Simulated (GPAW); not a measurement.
# ZnSe and CdSe: how the bands change down the column

ZnSe and CdSe in single layers of one structure, both computed with LDA in GPAW. They differ in one element alone, Zn and Cd, which stand in one column of the periodic table. Each panel has its zero at its own valence-band top.

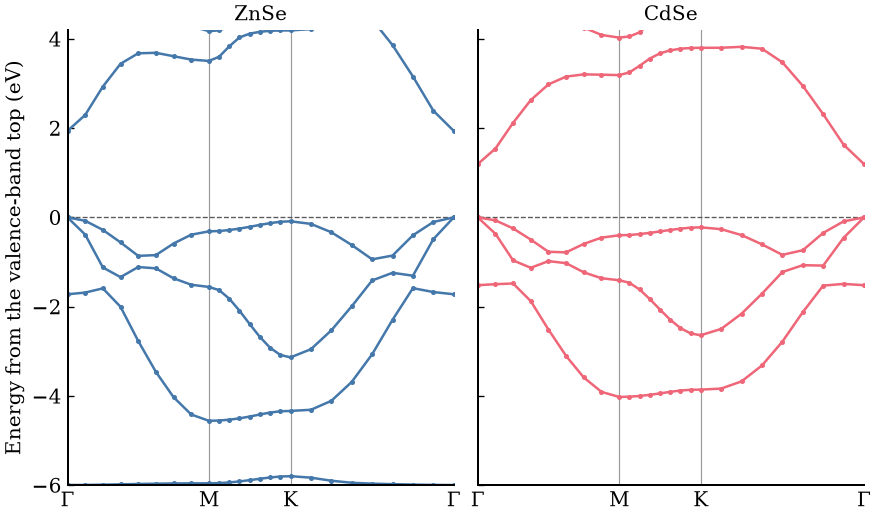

```
compound  a (Å)  gap on the path (eV)    kind  valence top  conduction bottom
    ZnSe   3.98                  1.94  direct            Γ                  Γ
    CdSe   4.30                  1.19  direct            Γ                  Γ
```

From ZnSe to CdSe the gap falls, from 1.94 to 1.19 eV. Both gaps are direct on this path. Spin–orbit coupling is left out, which matters most for the heaviest of them.

Measured cost of this study's runs, whether or not they are used above (GPAW, LDA, 2 atoms), on shared hosts:

| run | formula | k-mesh | cutoff | hardware | wall time |
| --- | --- | --- | --- | --- | --- |
| SCF | ZnSe | 9×9×1 | 600 eV | 4 MPI ranks of Arm Neoverse V2 | 6 s |
| bands | ZnSe | – | 600 eV | 4 MPI ranks of Arm Neoverse V2 | 14 s |
| SCF | CdSe | 9×9×1 | 450 eV | 4 MPI ranks of Arm Neoverse V1 | 6.4 s |
| bands | CdSe | – | 450 eV | 4 MPI ranks of Arm Neoverse V1 | 10 s |

Each time is that of one step. Some steps read the files of earlier runs, which need not all be listed here.
